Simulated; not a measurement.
The system is GaAs (2H polytype, cell built by hand), space group P6_3mc.

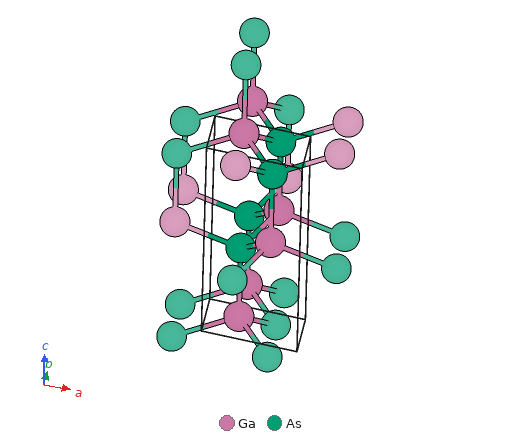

The structure (gallium pink, arsenic teal). 1×2×1 cells are drawn. Some periodic images of atoms are drawn too.

```cif
data_structure
_symmetry_space_group_name_H-M 'P 1'
_symmetry_Int_Tables_number 1
_cell_length_a 3.9931
_cell_length_b 3.9931
_cell_length_c 6.5849
_cell_angle_alpha 90.000
_cell_angle_beta 90.000
_cell_angle_gamma 120.000
_cell_volume 90.93
loop_
_atom_site_label
_atom_site_type_symbol
_atom_site_fract_x
_atom_site_fract_y
_atom_site_fract_z
_atom_site_occupancy
Ga1 Ga 0.33333 0.66667 0.00057 1
Ga2 Ga 0.66667 0.33333 0.50057 1
As3 As 0.33333 0.66667 0.37443 1
As4 As 0.66667 0.33333 0.87443 1
```

Computed with an electronic-structure code: DFT r2SCAN, scalar-relativistic, plane waves, PAW; PAW set soft_1. Run with cutoff 500 eV, 9×9×4 k-mesh, Gaussian occupations, smearing width 0.01 eV, band mesh 18×18×8, PAW set soft 1. Semilocal functionals usually give gaps that are too small, and light masses that are too light along with them. Spin–orbit coupling is left out, which can shift and split bands of the heavier elements. The cell was built by hand with ideal stacking and relaxed free-standing, without a substrate.

Give the electronic bands at this level of theory.

The 56 valence electrons fill 28 bands exactly, which allows a gap. On this path the gap is direct, 0.97 eV, with the valence top at Γ and the conduction bottom at Γ.

Electronic bands along the path, in eV, zero at the Fermi level of the run; v1 is the highest filled band, c1 the lowest empty one:

```csv
point,v4,v3,v2,v1,c1,c2,c3,c4
Γ,-1.78,-0.68,-0.49,-0.49,0.49,0.60,3.31,3.31
M,-4.72,-3.31,-2.96,-1.75,1.13,2.20,3.60,4.42
K,-5.15,-3.64,-3.64,-3.40,1.99,4.64,4.64,6.36
Γ,-1.78,-0.68,-0.49,-0.49,0.49,0.60,3.31,3.31
A,-1.22,-1.22,-1.22,-1.22,1.35,1.35,4.16,4.16
L,-2.76,-2.76,-2.66,-2.66,1.11,1.11,2.79,2.79
H,-4.44,-4.44,-2.31,-2.31,1.93,1.93,4.59,4.59
A,-1.22,-1.22,-1.22,-1.22,1.35,1.35,4.16,4.16
jump to L,-2.76,-2.76,-2.66,-2.66,1.11,1.11,2.79,2.79
M,-4.72,-3.31,-2.96,-1.75,1.13,2.20,3.60,4.42
jump to H,-4.44,-4.44,-2.31,-2.31,1.93,1.93,4.59,4.59
K,-5.15,-3.64,-3.64,-3.40,1.99,4.64,4.64,6.36
```

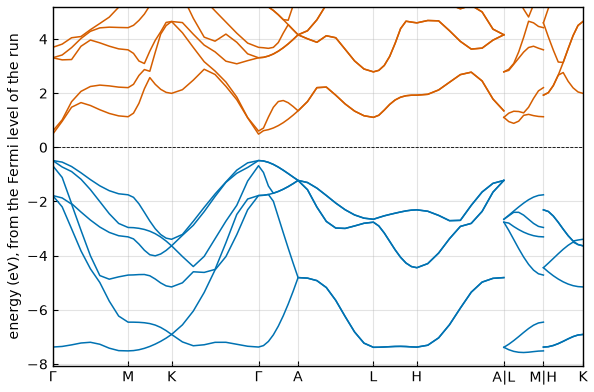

Electronic bands along the path; lines of filled and empty bands in two colours.

Wall times in the study that this comes from, which may hold more runs than are used here (GaAs, 4 atoms, cutoff 500 eV), all on 4 threads of Intel Xeon Platinum 8259CL at 2.50GHz (Skylake/Cascade Lake), shared host:

| run | level | k-mesh | dense mesh | runs | wall time |
| --- | --- | --- | --- | --- | --- |
| SCF | r2SCAN | 6×6×4 | – | 1 | 8.7 s |
| cell relaxation | r2SCAN | 9×9×4 | – | 2 | 21 to 29 s each |
| SCF, dense-mesh levels and bands, from a saved state | r2SCAN | 9×9×4 | 18×18×8 | 1 | 22 s |
| SCF and states at listed k-points, from a saved state | r2SCAN | 9×9×4 | – | 2 | 6 to 22 s each |
| SCF | r2SCAN, spin-orbit | 9×9×4 | – | 1 | 32 s |
| SCF, dense-mesh levels and bands, from a saved state | r2SCAN, spin-orbit | 9×9×4 | 18×18×8 | 1 | 2.1 min |
| SCF and states at listed k-points, from a saved state | r2SCAN, spin-orbit | 9×9×4 | – | 2 | 40 s to 2.3 min each |

Each time is that of one step. Some steps read the files of earlier runs, which need not all be listed here.

[Launcher and loader lines and one remark on files are left out of these logs.]

[Logs are printed without paths, hosts, clocks, repeated set-up lines and the standing remarks that a program may print on its own settings, such as how far it seeks lower states.]

[Hosts, paths, dates, database ids (printed as entryN), source tags and the programs' standing remarks are cut or masked in the printed files.]
